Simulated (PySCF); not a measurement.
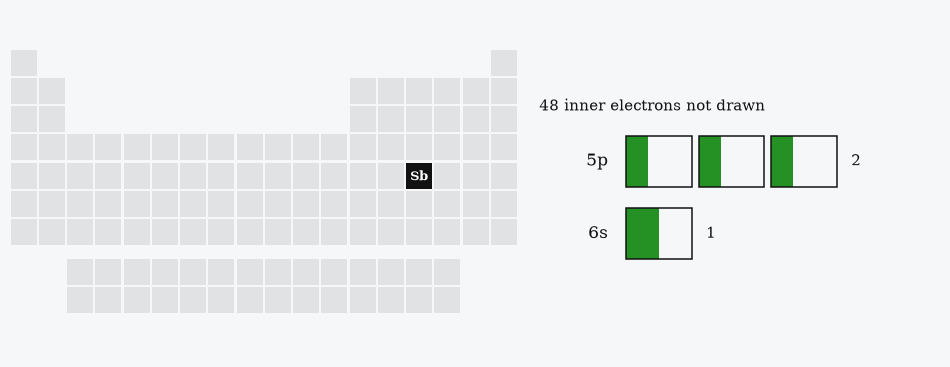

Fig. 1: Left, the place of antimony in the periodic table; right, the outer shells of the nominal configuration: a box for each of the 2l + 1 orbitals, shaded by the share of the shell that is filled, with the electron count at the right.

# Atomic calculation for Sb

Sb, configuration 1s2 2s2 2p6 3s2 3p6 3d10 4s2 4p6 4d10 5s2 5p2 6s1, multiplicity 4. Computed at this level: unrestricted LDA, aug-cc-pVQZ-DK3, spin-free X2C-1e, Gaussian nucleus (PySCF).

The program's output (extracts):
```
damping factor = 0
level_shift factor = 0
DIIS = <class 'pyscf.scf.diis.CDIIS'>
diis_start_cycle = 1
diis_space = 10
diis_damp = 0
SCF conv_tol = 1e-09
SCF conv_tol_grad = None
number electrons alpha = 27  beta = 24
XC functionals = LDA,VWN
    P. A. M. Dirac.,  Math. Proc. Cambridge Philos. Soc. 26, 376 (1930)
    F. Bloch.,  Z. Phys. 57, 545 (1929)
    S. H. Vosko, L. Wilk, and M. Nusair.,  Can. J. Phys. 58, 1200 (1980)
cycle= 1 E= -6474.08589017069  delta_E= -0.0153  |g|= 0.0524  |ddm|= 4.69
cycle= 2 E= -6474.08623596128  delta_E= -0.000346  |g|= 0.0299  |ddm|= 0.889
cycle= 3 E= -6474.08637804765  delta_E= -0.000142  |g|= 0.0051  |ddm|= 0.372
cycle= 4 E= -6474.08638614085  delta_E= -8.09e-06  |g|= 0.000396  |ddm|= 0.101
cycle= 5 E= -6474.0863863553  delta_E= -2.14e-07  |g|= 4.76e-05  |ddm|= 0.0055
cycle= 6 E= -6474.08638637578  delta_E= -2.05e-08  |g|= 5.7e-06  |ddm|= 0.00199
cycle= 7 E= -6474.08638637612  delta_E= -3.39e-10  |g|= 7.48e-07  |ddm|= 0.000215
converged SCF energy = -6474.08638637612  <S^2> = 3.7507962  2S+1 = 4.0003981
```

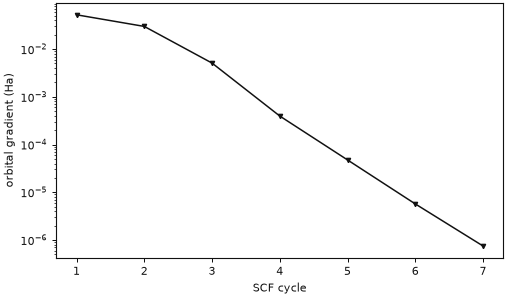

Fig. 2: Convergence: orbital gradient against the SCF cycle. The residual falls at every step. It goes from 0.052 to 7.5×10⁻⁷ in 7 steps.

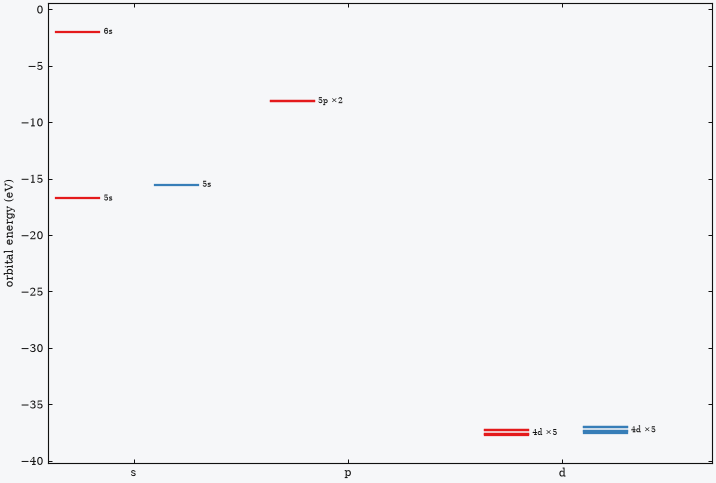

Fig. 3: Orbital energies of the mean field, from the top down to −37.7 eV, by angular momentum, α spin at the left of each column and β at the right; ×n counts the orbitals under one label. Empty levels that the record names by l alone aren't drawn. The highest filled orbital is 6s α at −1.99 eV, the lowest empty one p α at −8.34 eV.

The input:
```python
from pyscf import gto, scf, dft, mp, cc
import basis_set_exchange as bse
mol = gto.M(atom="Sb 0 0 0", charge=0, spin=3, symmetry="D2h",
            basis=gto.basis.parse(bse.get_basis("aug-cc-pVQZ-DK3", elements=["Sb"], fmt="nwchem")),
            nucmod="G")
mf = dft.UKS(mol, xc="LDA,VWN").sfx2c1e()
mf.irrep_nelec = {'Ag': (10, 9), 'B1g': (2, 2), 'B2g': (2, 2), 'B3g': (2, 2), 'B1u': (4, 3), 'B2u': (4, 3), 'B3u': (3, 3)}
mf.kernel()
```

The script is an equivalent of what the driver set up; the driver started from orbitals of its own, so the log can be shorter than this script's would be, and it computed the properties (radii, ⟨L²⟩, response) afterwards. It held the occupations shell by shell, which the script's counts by irreducible representation don't always enforce.

Results in brief:

```tsv
quantity	value
outcome	converged
total energy	−6474.0864 hartree
⟨S²⟩	3.751
⟨L²⟩	2.05
SCF iterations	7
hardware	1 CPU thread, shared host
CPU time	1.5 s (integrals apart)
```

Notes:

The driver held the occupations shell by shell, and empty p levels lie below the filled 6s. This is not the ground configuration of the species.
